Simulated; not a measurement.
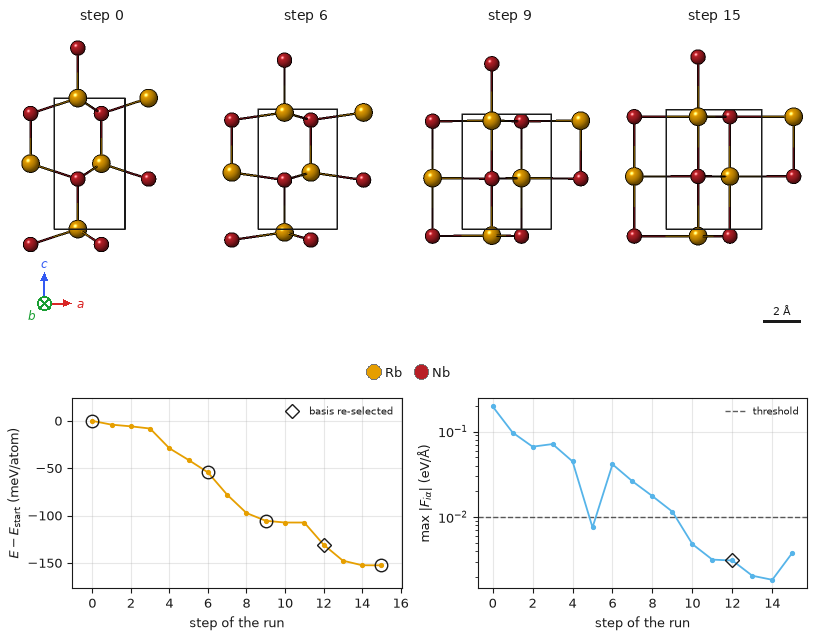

Frames of a relaxation of solid RbNb (built on the wurtzite_186 type), marked on the history of the run. Style: ball-and-stick. Shown: the cell of the calculation, along the b axis.

Case: wurtzite type (P6_3mc, No. 186).

Computed with DFT PBE, scalar-relativistic, plane waves, PAW. Settings: plane-wave cutoff 420 eV; k-point mesh 12 × 12 × 8; occupations gaussian; smearing width 0.1 eV; no spin polarisation; cell and atoms relaxed; force threshold 0.01 eV/Å; at most 80 steps.

Q: Describe the path.

A: The run was cut off at its time limit before the relaxation converged, so the last structure is only a point on the way. The largest moves relative to the cell, 0.39 Å, are those of Rb and Nb atoms. Largest moves by element: Rb 0.39 Å, Nb 0.39 Å. The volume changes by +66.0 %, with a = b 4.486 → 6.054 Å (+35.0 %), c 7.184 → 6.547 Å (−8.9 %). Some distances before and after: Nb–Rb 4.439 → 3.271 Å, Nb–Rb 2.725 → 3.495 Å, Nb–Rb 2.745 → 3.276 Å. New bonds form: Nb–Rb (4.44 → 3.27 Å). Among the angles between lasting bonds that change: Rb–Nb–Rb 108.1° → 90.0°, Nb–Rb–Nb 108.1° → 90.0°, Rb–Nb–Rb 110.8° → 120.0°. The space group (tolerance 0.01 Å) goes from P6_3mc (No. 186) to P6_3/mmc (No. 194). Over 14 accepted moves (15 points after the start) the energy falls by 152 meV per atom. Largest force component: 0.2 eV/Å at the start, 0.0038 eV/Å at the end. The pressure goes from 0.48 to 0.00 GPa. At 1 point the geometry stayed and the basis and grid were re-selected for the new cell (energy shift of 23.3 meV per atom at most each time). The run took 12 min on 1 thread of Intel(R) Xeon(R) Platinum 8259CL CPU @ 2.50GHz (Skylake/Cascade Lake), on a shared host, peak memory 0.75 GiB. From step 0 to 6: Rb and Nb atoms move most (0.18 Å), volume +13.9 %, energy −54.4 meV per atom. From step 6 to 9: Rb and Nb atoms move most (0.19 Å), volume +21.3 %, energy −51.1 meV per atom. From step 9 to 15: Rb and Nb atoms move most (0.02 Å), volume +20.1 %, energy −47.0 meV per atom.

```json
{"step": "0", "E − E(0), meV/atom": "0.00", "largest force component, eV/Å": "0.1966", "pressure, GPa": "0.48", "volume, Å³/atom": "31.294", "note": ""}
{"step": "1", "E − E(0), meV/atom": "-4.00", "largest force component, eV/Å": "0.0973", "pressure, GPa": "0.37", "volume, Å³/atom": "31.853", "note": ""}
{"step": "2", "E − E(0), meV/atom": "-5.77", "largest force component, eV/Å": "0.0665", "pressure, GPa": "0.32", "volume, Å³/atom": "32.084", "note": ""}
{"step": "3", "E − E(0), meV/atom": "-8.09", "largest force component, eV/Å": "0.0714", "pressure, GPa": "0.33", "volume, Å³/atom": "32.351", "note": ""}
{"step": "4", "E − E(0), meV/atom": "-28.92", "largest force component, eV/Å": "0.0447", "pressure, GPa": "0.43", "volume, Å³/atom": "33.975", "note": ""}
{"step": "5", "E − E(0), meV/atom": "-41.32", "largest force component, eV/Å": "0.0076", "pressure, GPa": "0.58", "volume, Å³/atom": "34.730", "note": ""}
{"step": "6", "E − E(0), meV/atom": "-54.38", "largest force component, eV/Å": "0.0414", "pressure, GPa": "0.73", "volume, Å³/atom": "35.649", "note": ""}
{"step": "7", "E − E(0), meV/atom": "-77.97", "largest force component, eV/Å": "0.0262", "pressure, GPa": "0.87", "volume, Å³/atom": "37.916", "note": ""}
{"step": "8", "E − E(0), meV/atom": "-97.26", "largest force component, eV/Å": "0.0176", "pressure, GPa": "0.69", "volume, Å³/atom": "40.532", "note": ""}
{"step": "9", "E − E(0), meV/atom": "-105.44", "largest force component, eV/Å": "0.0116", "pressure, GPa": "0.14", "volume, Å³/atom": "43.251", "note": ""}
{"step": "10", "E − E(0), meV/atom": "-107.29", "largest force component, eV/Å": "0.0048", "pressure, GPa": "0.02", "volume, Å³/atom": "43.887", "note": ""}
{"step": "11", "E − E(0), meV/atom": "-107.29", "largest force component, eV/Å": "0.0032", "pressure, GPa": "-0.03", "volume, Å³/atom": "44.084", "note": ""}
{"step": "12", "E − E(0), meV/atom": "-130.63", "largest force component, eV/Å": "0.0031", "pressure, GPa": "0.72", "volume, Å³/atom": "44.084", "note": "same geometry, new basis"}
{"step": "13", "E − E(0), meV/atom": "-147.52", "largest force component, eV/Å": "0.0021", "pressure, GPa": "0.32", "volume, Å³/atom": "47.944", "note": ""}
{"step": "14", "E − E(0), meV/atom": "-152.38", "largest force component, eV/Å": "0.0018", "pressure, GPa": "0.01", "volume, Å³/atom": "51.973", "note": ""}
{"step": "15", "E − E(0), meV/atom": "-152.49", "largest force component, eV/Å": "0.0038", "pressure, GPa": "0.00", "volume, Å³/atom": "51.955", "note": ""}
```
